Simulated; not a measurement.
```
Li Ag
1.0
     6.46725    0.00000    0.00000
     0.00000    6.46725    0.00000
     0.00000    0.00000    6.46725
Li Ag
8 8
Direct
  0.00000 0.00000 0.00000
  0.50000 0.50000 0.00000
  0.50000 0.00000 0.50000
  0.00000 0.50000 0.50000
  0.25000 0.25000 0.25000
  0.75000 0.75000 0.25000
  0.75000 0.25000 0.75000
  0.25000 0.75000 0.75000
  0.50000 0.00000 0.00000
  0.00000 0.50000 0.00000
  0.00000 0.00000 0.50000
  0.50000 0.50000 0.50000
  0.75000 0.25000 0.25000
  0.25000 0.75000 0.25000
  0.25000 0.25000 0.75000
  0.75000 0.75000 0.75000
```

Space group Fd-3m; a generated structure, not necessarily the stable one.

These are results of DFT PBE, scalar-relativistic, plane waves, PAW, not measurements.

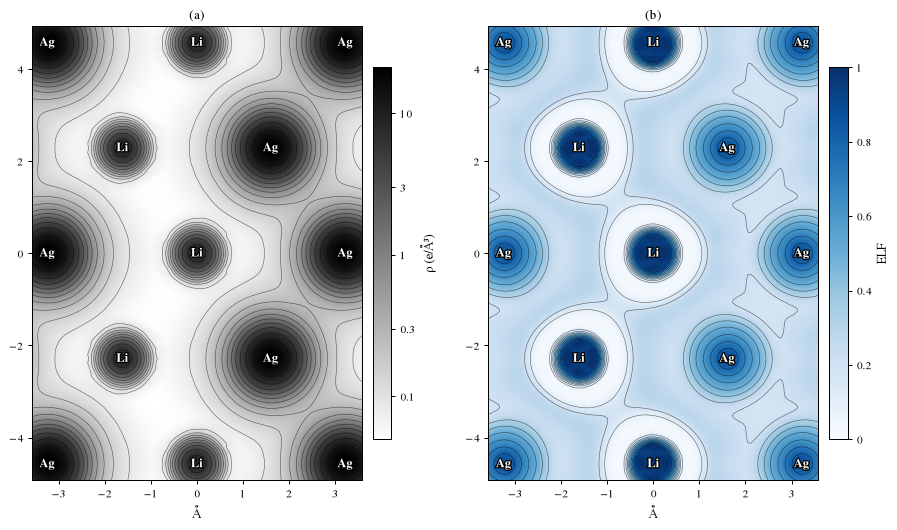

LiAg. (a) valence pseudo-density; (b) electron localisation function on the (011) plane of the conventional cell.

**Interpret the plot.**

Atoms in the plane: Li and Ag.
Ag–Ag (2.80 Å): ρ is about 0.25 e/Å³ halfway; the ELF is about 0.20 at the midpoint (no localised pair shows between them).
Li–Li (2.80 Å): ρ at the midpoint is about 0.05 e/Å³; the ELF is about 0.20 at the midpoint (no shared electron pair shows on this line).
Li–Ag (2.80 Å): ρ is about 0.16 e/Å³ halfway; the ELF is about 0.25 at the midpoint (no shared electron pair shows on this line).
Between the atoms the lowest density in this plane is 0.05 e/Å³.
The features right at Li and Ag lie inside the PAW spheres, where the map follows smoothed inner orbitals and isn't to be read closely.

The PBE single point behind this (4 atoms in its input) took 45 s of wall time on one thread of Intel Xeon at 2.7 GHz, with a peak memory of 0.42 GiB. Launch command: `dft run input.yaml --threads 1 --pin off --max-ram 2560MiB --backend cpu --events-out ev --progress --plain --runs-dir out`. The host was shared, so the time is rough. The program was a development build.
